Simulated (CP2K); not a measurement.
**CBrClF2 (SMILES FC(F)(Cl)Br): revPBE-D3(BJ)/TZV2P-MOLOPT-PBE-GTH (core potential)**

What is the vertical singlet–triplet gap of CBrClF2 at revPBE-D3(BJ)/TZV2P-MOLOPT-PBE-GTH (core potential)? 

Program for the calculation: CP2K 2026.2.

### Step 1. The system as given

CBrClF2: 5 atoms, total charge 0, spin state singlet. As SMILES, `FC(F)(Cl)Br`. The coordinates come from a PBE0-D4/def2-TZVP relaxation.

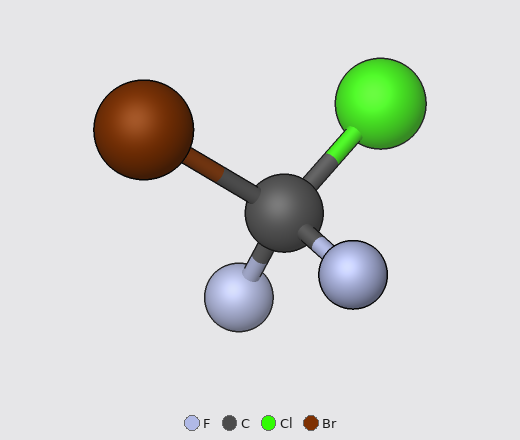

The structure, seen from a chosen angle (fluorine light blue, carbon dark grey, chlorine green, bromine brown).

### Step 2. A single-point energy at revPBE-D3(BJ)/TZV2P-MOLOPT-PBE-GTH (core potential)

Contents of molecule.xyz:

```xyz
5

F     -1.109500     0.024800     0.813100
C     -0.019800    -0.087100     0.067100
F      0.823600    -0.897500     0.690400
Cl    -0.444800    -0.770600    -1.492300
Br     0.800400     1.656800    -0.119700
```

Contents of qs.inp:

```
&GLOBAL
  PROJECT_NAME qs
  RUN_TYPE ENERGY
  PRINT_LEVEL MEDIUM
&END GLOBAL
&FORCE_EVAL
  METHOD QUICKSTEP
  &DFT
    BASIS_SET_FILE_NAME BASIS_MOLOPT_UZH
    POTENTIAL_FILE_NAME POTENTIAL_UZH
    CHARGE 0
    MULTIPLICITY 1
    ! Quickstep
    &QS
      METHOD GPW
      EPS_DEFAULT 1.0E-10
    &END QS
    ! plane-wave cutoff in Ry
    &MGRID
      CUTOFF 400
      REL_CUTOFF 50
      NGRIDS 4
    &END MGRID
    &POISSON
      PERIODIC NONE
      POISSON_SOLVER MULTIPOLE
    &END POISSON
    ! self-consistent field
    &SCF
      SCF_GUESS ATOMIC
      EPS_SCF 1.0E-06
      MAX_SCF 150
      ADDED_MOS 3
      &DIAGONALIZATION
        ALGORITHM STANDARD
      &END DIAGONALIZATION
      &MIXING
        METHOD DIRECT_P_MIXING
        ALPHA 0.4
      &END MIXING
    &END SCF
    ! functional
    &XC
      &XC_FUNCTIONAL
        &PBE
          PARAMETRIZATION REVPBE
        &END PBE
      &END XC_FUNCTIONAL
      &VDW_POTENTIAL
        POTENTIAL_TYPE PAIR_POTENTIAL
        &PAIR_POTENTIAL
          TYPE DFTD3(BJ)
          PARAMETER_FILE_NAME dftd3.dat
          REFERENCE_FUNCTIONAL revPBE
          R_CUTOFF 15
        &END PAIR_POTENTIAL
      &END VDW_POTENTIAL
    &END XC
    ! extra output
    &PRINT
      &MOMENTS
        PERIODIC F
        REFERENCE COM
        MAX_MOMENT 1
      &END MOMENTS
      &MO ON
        ENERGIES T
        OCCUPATION_NUMBERS T
        NDIGITS 6
        &EACH
          QS_SCF 0
        &END EACH
        ADD_LAST NUMERIC
      &END MO
      &HIRSHFELD OFF
      &END HIRSHFELD
    &END PRINT
  &END DFT
  ! atoms, cell and kinds
  &SUBSYS
    &CELL
      ABC [angstrom] 8.9 9.6 9.3
      PERIODIC NONE
    &END CELL
    &TOPOLOGY
      COORD_FILE_NAME molecule.xyz
      COORD_FILE_FORMAT XYZ
      &CENTER_COORDINATES
      &END CENTER_COORDINATES
    &END TOPOLOGY
    &KIND F
      BASIS_SET TZV2P-MOLOPT-PBE-GTH-q7
      POTENTIAL GTH-PBE-q7
    &END KIND
    &KIND C
      BASIS_SET TZV2P-MOLOPT-PBE-GTH-q4
      POTENTIAL GTH-PBE-q4
    &END KIND
    &KIND Cl
      BASIS_SET TZV2P-MOLOPT-PBE-GTH-q7
      POTENTIAL GTH-PBE-q7
    &END KIND
    &KIND Br
      BASIS_SET TZV2P-MOLOPT-PBE-GTH-q7
      POTENTIAL GTH-PBE-q7
    &END KIND
  &END SUBSYS
&END FORCE_EVAL
```

On the command line:

```bash
$ OMP_NUM_THREADS=1 cp2k.psmp -i qs.inp -o qs.out
```

Output:

```text
CP2K| version string:                                       CP2K version 2026.2
[...]
 GLOBAL| Method name                                                        CP2K
[...]
 GLOBAL| Run type                                                         ENERGY
[...]
 DFT| Spin restricted Kohn-Sham (RKS) calculation                            RKS
 DFT| Multiplicity                                                             1
[...]
 DFT| Charge                                                                   0
[...]
 FUNCTIONAL| PBE:
[...]
 QS| Method:                                                                 GPW
[...]
 QS| Density cutoff [a.u.]:                                                200.0
[...]
 QS| Relative density cutoff [a.u.]:                                        25.0
[...]
                             - Atoms:                                          5
[...]
                             - Spherical basis functions:                    145
[...]
 Number of electrons:                                                         32
[...]
     1 P_Mix/Diag. 0.40E+00    1.0     0.74111624       -82.8978399939 -8.29E+01
[...]
    13 DIIS/Diag.  0.14E-05    1.2     0.00000065       -82.6484759335 -1.84E-11
  *** SCF run converged in    13 steps ***
[...]
  Overlap energy of the core charge distribution:               0.00000002388174
  Self energy of the core charge distribution:               -203.36094033235327
  Core Hamiltonian energy:                                     54.37350019938806
  Hartree energy:                                              82.99788229233511
  Exchange-correlation energy:                                -16.64804969559137
  Dispersion energy:                                           -0.01086842116111
  Total energy:                                               -82.64847593350085
[...]
                     Mulliken Population Analysis
 #  Atom  Element  Kind  Atomic population                           Net charge
       1     F        1          7.219957                             -0.219957
       2     C        2          3.283142                              0.716858
       3     F        1          7.220686                             -0.220686
       4     Cl       3          7.185496                             -0.185496
       5     Br       4          7.090719                             -0.090719
 # Total charge                             32.000000                 -0.000000
[...]
  Dipole moment [Debye]
    X=  0.3173549E-01 Y=  0.1203314E+00 Z= -0.2875227E+00  Total=      0.3132987
 ENERGY| Total FORCE_EVAL ( QS ) energy [hartree]            -82.648475933500848
[...]
```

Wall time 16 s (1 thread of Arm Neoverse V1, shared host); peak memory 0.68 GiB.

### Step 3. The triplet

Contents of mol.inp:

```
&GLOBAL
  PROJECT mol
  RUN_TYPE ENERGY
  PRINT_LEVEL MEDIUM
&END GLOBAL
&FORCE_EVAL
  METHOD Quickstep
  &DFT
    BASIS_SET_FILE_NAME BASIS_MOLOPT_UZH
    POTENTIAL_FILE_NAME POTENTIAL_UZH
    MULTIPLICITY 3
    UKS T
    &QS
      METHOD GPW
      EPS_DEFAULT 1.0E-10
    &END QS
    &MGRID
      CUTOFF 400
      REL_CUTOFF 50
      NGRIDS 4
    &END MGRID
    &POISSON
      PERIODIC NONE
      POISSON_SOLVER MULTIPOLE
    &END POISSON
    # self-consistent field
    &SCF
      SCF_GUESS ATOMIC
      EPS_SCF 1.0E-06
      MAX_SCF 50
      &OT
        MINIMIZER DIIS
        PRECONDITIONER FULL_ALL
      &END OT
      &OUTER_SCF
        EPS_SCF 1.0E-06
        MAX_SCF 5
      &END OUTER_SCF
    &END SCF
    &XC
      &XC_FUNCTIONAL
        &PBE
          PARAMETRIZATION REVPBE
        &END PBE
      &END XC_FUNCTIONAL
      &VDW_POTENTIAL
        POTENTIAL_TYPE PAIR_POTENTIAL
        &PAIR_POTENTIAL
          TYPE DFTD3(BJ)
          PARAMETER_FILE_NAME dftd3.dat
          REFERENCE_FUNCTIONAL revPBE
          R_CUTOFF 15
        &END PAIR_POTENTIAL
      &END VDW_POTENTIAL
    &END XC
    # extra output
    &PRINT
      &MOMENTS
        PERIODIC F
        REFERENCE COM
        MAX_MOMENT 1
      &END MOMENTS
      &MO_CUBES
        NLUMO 1
        NHOMO -1
        WRITE_CUBE F
      &END MO_CUBES
      &HIRSHFELD OFF
      &END HIRSHFELD
    &END PRINT
  &END DFT
  # atoms, cell and kinds
  &SUBSYS
    # box in angstrom
    &CELL
      ABC 8.9 9.6 9.3
      PERIODIC NONE
    &END CELL
    &COORD
      SCALED T
      F    0.39139888   0.46303646   0.62394624
      C    0.51383708   0.45138021   0.54373118
      F    0.60860112   0.36696354   0.61075269
      Cl   0.46608427   0.38018229   0.37605376
      Br   0.60599438   0.63303646   0.52364516
    &END COORD
    &KIND F
      BASIS_SET TZV2P-MOLOPT-PBE-GTH-q7
      POTENTIAL GTH-PBE-q7
    &END KIND
    &KIND C
      BASIS_SET TZV2P-MOLOPT-PBE-GTH-q4
      POTENTIAL GTH-PBE-q4
    &END KIND
    &KIND Cl
      BASIS_SET TZV2P-MOLOPT-PBE-GTH-q7
      POTENTIAL GTH-PBE-q7
    &END KIND
    &KIND Br
      BASIS_SET TZV2P-MOLOPT-PBE-GTH-q7
      POTENTIAL GTH-PBE-q7
    &END KIND
  &END SUBSYS
&END FORCE_EVAL
```

On the command line:

```bash
$ OMP_NUM_THREADS=1 cp2k.psmp -i mol.inp > mol.out 2>&1
```

Output (excerpt; [...] marks lines left out):

```text
CP2K| version string:                                       CP2K version 2026.2
[...]
 GLOBAL| Method name                                                        CP2K
[...]
 GLOBAL| Run type                                                         ENERGY
[...]
 DFT| Spin unrestricted (spin-polarized) Kohn-Sham calculation               UKS
 DFT| Multiplicity                                                             3
[...]
 DFT| Charge                                                                   0
[...]
 FUNCTIONAL| PBE:
[...]
 QS| Method:                                                                 GPW
[...]
 QS| Density cutoff [a.u.]:                                                200.0
[...]
 QS| Relative density cutoff [a.u.]:                                        25.0
[...]
                             - Atoms:                                          5
[...]
                             - Spherical basis functions:                    145
[...]
 Number of electrons:                                                         17
[...]
     1 OT DIIS     0.15E+00    1.8     0.05187141       -80.7834184083 -8.08E+01
[...]
    45 OT DIIS     0.15E+00    1.9     0.00000086       -82.4666676145 -1.91E-09
  *** SCF run converged in    45 steps ***
[...]
  Overlap energy of the core charge distribution:               0.00000002388173
  Self energy of the core charge distribution:               -203.36094033235327
  Core Hamiltonian energy:                                     54.69221950966981
  Hartree energy:                                              82.89341184903510
  Exchange-correlation energy:                                -16.68049024363371
  Dispersion energy:                                           -0.01086842110707
  Total energy:                                               -82.46666761450739
[...]
                     Mulliken Population Analysis
 #  Atom  Element  Kind  Atomic population (alpha,beta) Net charge  Spin moment
       1     F        1         3.638145     3.622699    -0.260844     0.015447
       2     C        2         1.841942     1.449459     0.708599     0.392483
       3     F        1         3.638321     3.622931    -0.261252     0.015389
[...]
  Dipole moment [Debye]
    X=  0.8376410E-01 Y=  0.2014431E+00 Z= -0.2335703E+00  Total=      0.3196104
[...]
 HOMO - LUMO gap [eV] :    0.430204
 ENERGY| Total FORCE_EVAL ( QS ) energy [hartree]            -82.466667614507386
[...]
```

Wall time 90 s (1 thread of Arm Neoverse V1, shared host); peak memory 0.86 GiB.

### Step 4. What came out

At revPBE-D3(BJ)/TZV2P-MOLOPT-PBE-GTH (core potential):

| quantity | value |
| --- | --- |
| singlet: total energy | -82.64848 Eh |
| singlet: dipole moment | 0.31 D |
| singlet: HOMO energy | -7.39 eV |
| singlet: LUMO energy | -2.31 eV |
| singlet: HOMO–LUMO gap | 5.08 eV |
| singlet: dispersion energy | -28.54 kJ/mol |
| triplet: total energy | -82.46667 Eh |
| triplet: dipole moment | 0.32 D |
| triplet: HOMO energy (highest over α and β) | -2.53 eV |
| triplet: dispersion energy | -28.54 kJ/mol |
| triplet: ⟨S²⟩ | 2.004 |
| vertical energy of the triplet above the singlet | 4.947 eV |

In words: At this shape the triplet lies 4.95 eV (114 kcal/mol) above the singlet.
